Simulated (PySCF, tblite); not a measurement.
# C7H9Cl: geometry, infrared bands and NMR shifts

Wanted: the infrared bands and NMR shifts of C7H9Cl (`ClCC1=CC=CCC1`), by calculation.

Programs: tblite 0.8.0 and PySCF 2.14.0, with density-fitted response routines of our own. Each step states its level of theory. These are calculated values for one molecule in the gas phase, unless marked as measured. Atoms are numbered from 0 throughout.

## 1. Starting geometry

17 atoms, charge 0, multiplicity 1; geometry from: force field or distance geometry start.

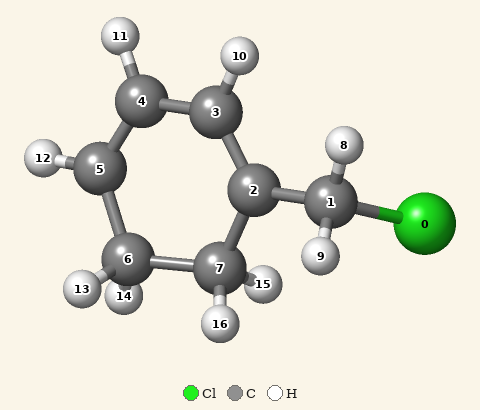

The starting geometry (chlorine green, carbon grey, hydrogen white), atoms numbered; sticks join atoms by distance.

## 2. Geometry optimisation with GFN2-xTB

What the job is given:

```
{"job": {"kind": "relax", "xc": "GFN2-xTB", "basis": "xTB"}, "charge": 0, "multiplicity": 1}
Cl     3.119300     0.058700    -1.311700
C      2.291000     0.238200     0.248200
C      0.813300     0.231700     0.090100
C      0.060800     1.346700     0.281200
C     -1.370800     1.336400     0.122300
C     -2.055800     0.196800    -0.058000
C     -1.368900    -1.136000    -0.103200
C      0.161700    -1.069900    -0.305900
H      2.660100     1.160500     0.711000
H      2.607900    -0.592900     0.907800
H      0.515300     2.282800     0.569500
H     -1.889500     2.290300     0.151100
H     -3.136900     0.221700    -0.145800
H     -1.580900    -1.661800     0.838600
H     -1.814800    -1.736600    -0.897300
H      0.367400    -1.256600    -1.358600
H      0.613900    -1.898000     0.250800
```

Command:

```
OMP_NUM_THREADS=1 python probes_run.py task.json out
```

This one command runs all jobs of the session in turn.

The log of the run:

```text
step      E/eV     max force
  0    -655.52132    1.343
  1    -655.54875    0.934
  2    -655.56267    0.289
  3    -655.57001    0.224
  4    -655.57659    0.234
  5    -655.57991    0.168
  6    -655.58279    0.118
  7    -655.58467    0.146
  8    -655.58608    0.124
  9    -655.58737    0.120
 10    -655.58849    0.094
 11    -655.58937    0.098
 12    -655.59009    0.069
 13    -655.59085    0.105
 14    -655.59184    0.116
 15    -655.59297    0.121
 16    -655.59397    0.100
 17    -655.59472    0.061
 18    -655.59535    0.073
 19    -655.59602    0.086
 20    -655.59677    0.080
 21    -655.59772    0.092
 22    -655.59914    0.114
 23    -655.60128    0.157
 24    -655.60395    0.159
 25    -655.60636    0.148
 26    -655.60815    0.147
 27    -655.60971    0.150
 28    -655.61145    0.140
 29    -655.61327    0.117
 30    -655.61491    0.112
 31    -655.61628    0.101
 32    -655.61753    0.117
 33    -655.61853    0.097
 34    -655.61937    0.078
 35    -655.61998    0.063
 36    -655.62065    0.088
 37    -655.62122    0.085
 38    -655.62198    0.077
 39    -655.62246    0.045
 40    -655.62281    0.048
 41    -655.62310    0.051
 42    -655.62345    0.052
 43    -655.62381    0.050
 44    -655.62409    0.043
 45    -655.62431    0.038
 46    -655.62453    0.035
 47    -655.62481    0.039
 48    -655.62509    0.038
 49    -655.62531    0.044
 50    -655.62548    0.042
 51    -655.62566    0.034
 52    -655.62589    0.045
 53    -655.62613    0.041
 54    -655.62631    0.034
 55    -655.62646    0.038
 56    -655.62662    0.033
 57    -655.62679    0.030
 58    -655.62695    0.025
 59    -655.62707    0.023
 60    -655.62717    0.023
 61    -655.62725    0.025
 62    -655.62731    0.016
 63    -655.62735    0.013
 64    -655.62738    0.016
 65    -655.62741    0.018
 66    -655.62744    0.012
 67    -655.62745    0.007
```

Relaxation path: (not every step is listed)

```
step  energy from step 0 (eV)  largest force (eV/Å)
   0                   0.0000                1.3431
   1                  -0.0274                0.9336
   2                  -0.0414                0.2887
   3                  -0.0487                0.2244
   4                  -0.0553                0.2344
   5                  -0.0586                0.1679
   6                  -0.0615                0.1185
   7                  -0.0634                0.1462
   8                  -0.0648                0.1241
  13                  -0.0695                0.1054
  18                  -0.0740                0.0733
  23                  -0.0800                0.1574
  28                  -0.0901                0.1404
  33                  -0.0972                0.0965
  38                  -0.1007                0.0773
  43                  -0.1025                0.0496
  48                  -0.1038                0.0377
  53                  -0.1048                0.0410
  58                  -0.1056                0.0249
  62                  -0.1060                0.0157
  63                  -0.1060                0.0134
  64                  -0.1061                0.0155
  65                  -0.1061                0.0181
  66                  -0.1061                0.0122
  67                  -0.1061                0.0072
```

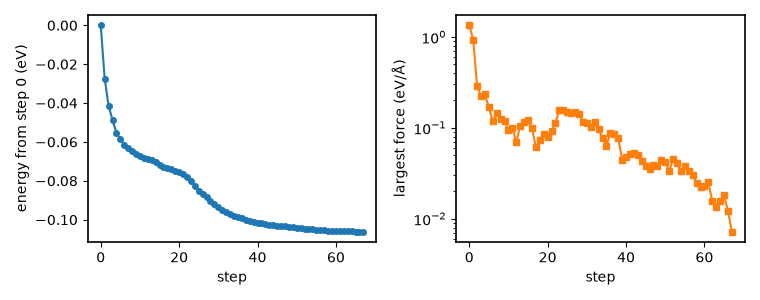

Energy and force, step by step.

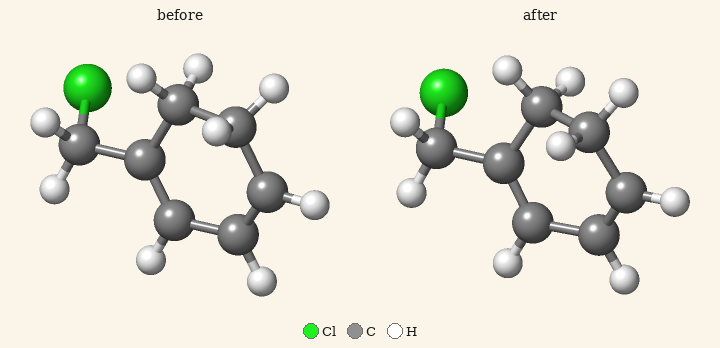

Before and after, at one scale.

Distances of close pairs at the start and the end, largest changes first:

```
  bond  before (Å)  after (Å)  change (Å)
Cl0–C1       1.775      1.806      +0.030
 C2–C3       1.359      1.337      -0.021
 C6–C7       1.545      1.528      -0.017
 C1–H9       1.107      1.090      -0.017
 C4–C5       1.342      1.332      -0.010
 C3–C4       1.440      1.449      +0.008
C7–H15       1.089      1.096      +0.007
 C1–H8       1.096      1.089      -0.007
```

The next job starts from the end point, and lists it.

## 3. Harmonic vibrations with GFN2-xTB

What the job is given:

```
{"job": {"kind": "ir", "xc": "GFN2-xTB", "basis": "xTB"}, "charge": 0, "multiplicity": 1}
Cl     3.117056     0.058170    -1.227424
C      2.251335     0.184400     0.352141
C      0.783414     0.219130     0.121881
C      0.054881     1.327097     0.294314
C     -1.370093     1.327719     0.034084
C     -2.031055     0.181128    -0.113881
C     -1.322722    -1.134136     0.016576
C      0.133458    -1.021773    -0.432430
H      2.613427     1.094726     0.828281
H      2.558754    -0.691824     0.923848
H      0.508574     2.245309     0.637782
H     -1.874192     2.281016    -0.017665
H     -3.098835     0.161034    -0.271347
H     -1.365795    -1.442677     1.068973
H     -1.832351    -1.902001    -0.567235
H      0.176312    -0.965001    -1.526349
H      0.690834    -1.910286    -0.131457
```

The log of the run:

```text
mode    cm-1     km/mol
  1      46.5      1.25
  2      94.1      1.61
  3     164.7      0.79
  4     215.0      0.50
  5     335.1      0.69
  6     380.3      3.27
  7     483.6      0.72
  8     486.9      0.27
  9     542.9      4.85
 10     682.4      0.86
 11     726.4     12.86
 12     763.2     10.02
 13     800.4      2.90
 14     861.8      1.29
 15     898.2      1.19
 16     907.1      0.28
 17     935.2      4.17
 18     976.7      2.64
 19    1032.2      0.81
 20    1047.9      1.10
 21    1109.4      1.26
 22    1118.2      3.07
 23    1147.5      3.71
 24    1171.3      1.04
 25    1189.6      3.33
 26    1212.1     25.18
 27    1234.9      4.09
 28    1289.2      2.62
 29    1330.2      0.14
 30    1354.1      1.75
 31    1360.9      3.78
 32    1431.7      1.20
 33    1463.3      0.76
 34    1470.5      3.51
 35    1642.9      5.83
 36    1695.3      1.31
 37    2905.2     24.46
 38    2926.5     48.92
 39    2968.2      3.92
 40    2984.2     31.28
 41    2989.0     10.20
 42    2990.6     39.11
 43    3074.5      4.36
 44    3079.1     53.23
 45    3092.7     68.91
```

The strongest bands and the atoms that carry them (share of the mass-weighted mode):

```
cm⁻¹  km/mol                        atoms
 726    12.9            C4 21 %, H12 18 %
1212    25.2    H8 42 %, H9 39 %, C1 13 %
2905    24.5                     H13 86 %
2926    48.9                     H15 85 %
2984    31.3           H16 65 %, H14 24 %
2991    39.1  H8 48 %, H14 25 %, H16 18 %
3079    53.2           H12 43 %, H10 41 %
3093    68.9           H11 53 %, H12 32 %
```

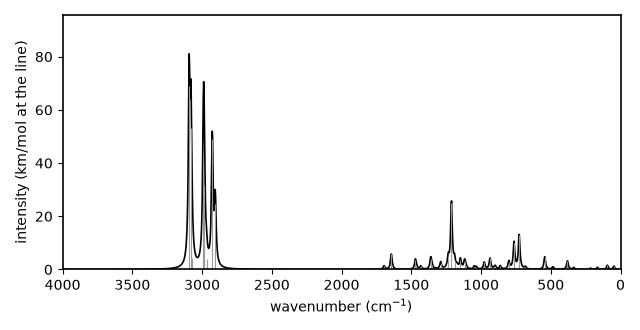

The infrared spectrum from these modes, unscaled. Lines are broadened to a width of 14 cm⁻¹ (Lorentzian).

## 4. Chemical shifts: PBE0/pcSseg-1

Same as in step 3 but for these lines:

```diff
@@ -1,2 +1,2 @@
-{"job": {"kind": "ir", "xc": "GFN2-xTB", "basis": "xTB"}, "charge": 0, "multiplicity": 1}
+{"job": {"kind": "nmr", "xc": "PBE0", "basis": "pcSseg-1"}, "charge": 0, "multiplicity": 1}
 Cl     3.117056     0.058170    -1.227424
```

Level: GIAO PBE0/pcSseg-1 NMR shielding, non-relativistic, gas phase.

The log of the run:

```text
coarse grid: 14808 points
cycle   1  E = -731.7092596775  dE =  1.115e+00  |g| = 3.827e-01  |ddm| = 3.829e+00
cycle   2  E = -731.7047024670  dE =  4.557e-03  |g| = 4.256e-01  |ddm| = 8.781e-01
cycle   3  E = -731.7499336438  dE = -4.523e-02  |g| = 7.296e-02  |ddm| = 4.969e-01
cycle   4  E = -731.7508882750  dE = -9.546e-04  |g| = 4.080e-02  |ddm| = 1.094e-01
cycle   5  E = -731.7512878126  dE = -3.995e-04  |g| = 1.041e-02  |ddm| = 4.743e-02
cycle   6  E = -731.7513129812  dE = -2.517e-05  |g| = 2.155e-03  |ddm| = 1.199e-02
cycle   7  E = -731.7513139304  dE = -9.492e-07  |g| = 5.440e-04  |ddm| = 2.368e-03
final grid: 138552 points
cycle   8  E = -731.7997731539  dE = -4.906e-05  |g| = 8.640e-03  |ddm| = 4.180e-02
cycle   9  E = -731.7997669885  dE =  6.165e-06  |g| = 9.823e-03  |ddm| = 1.908e-02
cycle  10  E = -731.7997922798  dE = -2.529e-05  |g| = 1.093e-03  |ddm| = 1.119e-02
cycle  11  E = -731.7997924894  dE = -2.096e-07  |g| = 4.648e-04  |ddm| = 1.669e-03
cycle  12  E = -731.7997925437  dE = -5.428e-08  |g| = 9.460e-05  |ddm| = 5.127e-04
cycle  13  E = -731.7997925458  dE = -2.117e-09  |g| = 2.793e-05  |ddm| = 1.381e-04
cycle  14  E = -731.7997925460  dE = -1.774e-10  |g| = 7.324e-06  |ddm| = 3.456e-05
converged SCF energy = -731.7997925460

GIAO shielding tensors (ppm)
atom      isotropic    diamagn.    paramagn.     s11        s22        s33       span
  0 Cl     834.648    1145.422    -310.774    617.538    798.840   1087.566    470.028
  1 C      129.516     242.452    -112.936    106.466    135.892    146.192     39.726
  2 C       44.580     261.173    -216.593    -59.758     38.673    154.825    214.583
  3 C       55.608     251.446    -195.838    -51.487     65.858    152.453    203.940
  4 C       55.125     252.431    -197.306    -61.186     63.204    163.359    224.545
  5 C       51.085     255.535    -204.450    -55.085     47.104    161.236    216.322
  6 C      160.242     246.745     -86.504    148.009    161.942    170.774     22.765
  7 C      158.474     245.169     -86.695    152.576    155.809    167.036     14.460
  8 H       27.514      28.744      -1.230     22.137     27.302     33.104     10.966
  9 H       27.408      28.146      -0.737     22.488     26.863     32.875     10.387
 10 H       25.449      32.227      -6.778     23.424     23.842     29.082      5.659
 11 H       25.444      29.859      -4.416     23.845     24.845     27.642      3.797
 12 H       25.596      29.877      -4.281     23.625     26.081     27.084      3.459
 13 H       29.359      29.659      -0.299     24.981     27.632     35.466     10.485
 14 H       29.434      29.364       0.070     25.058     27.817     35.426     10.368
 15 H       28.956      29.483      -0.527     23.701     29.637     33.531      9.829
 16 H       29.852      30.674      -0.823     24.900     30.498     34.156      9.256
```

Run time: 44 s. Hardware: 1 thread of Arm Neoverse N1, shared host; peak memory 0.85 GiB.

Shifts follow as δ = σ(reference) − σ, with reference shieldings (ppm) from runs at the same level and on the same kind of geometry: ¹H TMS 31.72, ¹³C TMS 186.9, ³⁵Cl HCl 950. The references are single molecules in the gas phase. Atoms listed in one row are averaged.

```
   atoms                                  environment  σ (ppm)  δ (ppm)  δ scaled to CDCl3
      C2              fully substituted alkene carbon     44.6    142.3              137.0
      C5                                    alkene CH     51.1    135.8              130.7
      C4                                    alkene CH     55.1    131.8              126.7
      C3                                    alkene CH     55.6    131.3              126.3
      C1                 allylic sp3 CH2 bonded to Cl    129.5     57.4               54.1
      C7                              allylic sp3 CH2    158.5     28.5               25.9
      C6                              allylic sp3 CH2    160.2     26.7               24.1
     H11                     hydrogen on an alkene CH    25.44     6.27               6.02
     H10                     hydrogen on an alkene CH    25.45     6.27               6.01
     H12                     hydrogen on an alkene CH    25.60     6.12               5.88
  H8, H9  hydrogen on an allylic sp3 CH2 bonded to Cl    27.46     4.26               4.12
H13, H14               hydrogen on an allylic sp3 CH2    29.40     2.32               2.29
H15, H16               hydrogen on an allylic sp3 CH2    29.40     2.31               2.29
     Cl0                         chlorine bonded to C      835      115                  –
```

The scaled column applies a straight-line fit of computed shieldings to shifts measured in CDCl3, with any fitted terms for Cl, Br or S neighbours (root-mean-square error 0.16 ppm for H, 1.9 ppm for C).

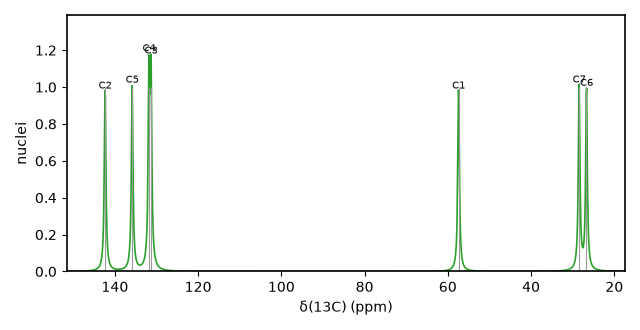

¹³C lines at the computed shifts, without couplings. Lines are broadened to a width of 0.46 ppm (Lorentzian).

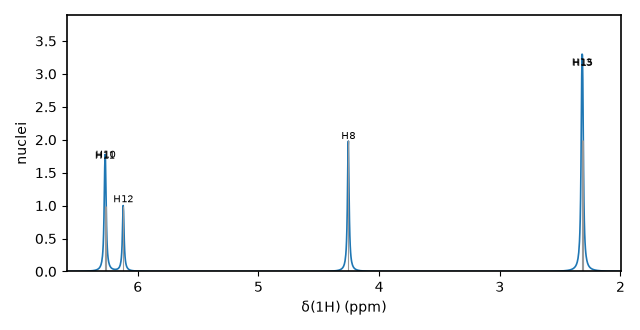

¹H lines at the computed shifts, without couplings. Lines are broadened to a width of 0.02 ppm (Lorentzian).

The run also stored atomic charges by several schemes (e):

```
atoms  Mulliken    IAO  Hirshfeld  ESP fit
  Cl0     -0.17  -0.13      -0.09    -0.12
   C1     -0.10  -0.23      -0.03    -0.59
   C2     -0.35   0.01       0.00     0.17
   C3      0.01  -0.16      -0.05    -0.07
   C4     -0.09  -0.17      -0.06    -0.34
   C5     -0.16  -0.14      -0.04    -0.08
   C6     -0.16  -0.26      -0.07    -0.06
   C7     -0.10  -0.27      -0.07    -0.13
```

IAO charges:

Cl0 -0.13; C1 -0.23; C2 0.01; C3 -0.16; C4 -0.17; C5 -0.14; C6 -0.26; C7 -0.27; H8 0.16; H9 0.16; H10 0.15; H11 0.15; H12 0.15; H13 0.14; H14 0.15; H15 0.15; H16 0.14

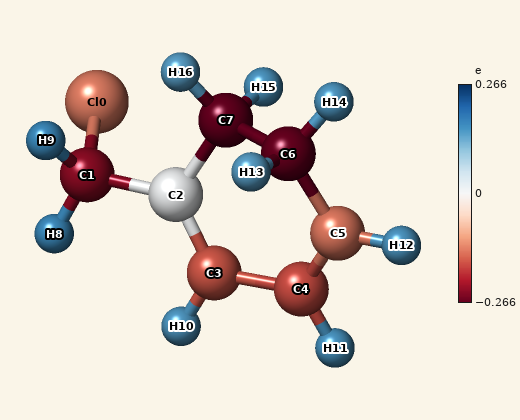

IAO charges, as colours on the atoms.

Mayer bond orders: Cl0–C1 0.97, C1–C2 1.08, C2–C3 1.75, C3–C4 1.12, C4–C5 1.84, C5–C6 1.04, C6–C7 1.05, C7–C2 1.02.

Ring of atoms C2, C3, C4, C5, C6, C7: NICS(0) 1.6, NICS(1) -1.4, NICS(1)zz 3.5 ppm.

## 5. Results

```
                                 quantity                                             value
strongest single infrared mode (GFN2-xTB)                              3093 cm⁻¹, 69 km/mol
             zero-point energy (GFN2-xTB)                                     86.6 kcal/mol
   ¹³C shifts against TMS (PBE0/pcSseg-1)  142.3, 135.8, 131.8, 131.3, 57.4, 28.5, 26.7 ppm
    ¹H shifts against TMS (PBE0/pcSseg-1)            6.27, 6.27, 6.12, 4.26, 2.32, 2.31 ppm
  ³⁵Cl shifts against HCl (PBE0/pcSseg-1)                                           115 ppm
```

**Reading.** Relaxing lowered the energy by 0.106 eV in 67 steps; the bonded pair that moved most is Cl0–C1, from 1.775 to 1.806 Å. All 45 modes are real, so the xTB geometry is a minimum. The strongest single mode, at 3093 cm⁻¹, moves mainly H11 and H12. GFN2-xTB is a fitted tight-binding method: band positions and strengths are rough. Its intensities can rank the bands wrongly. At PBE0/pcSseg-1: Shielding is most anisotropic at Cl0 (span 470 ppm, paramagnetic term -311 ppm).
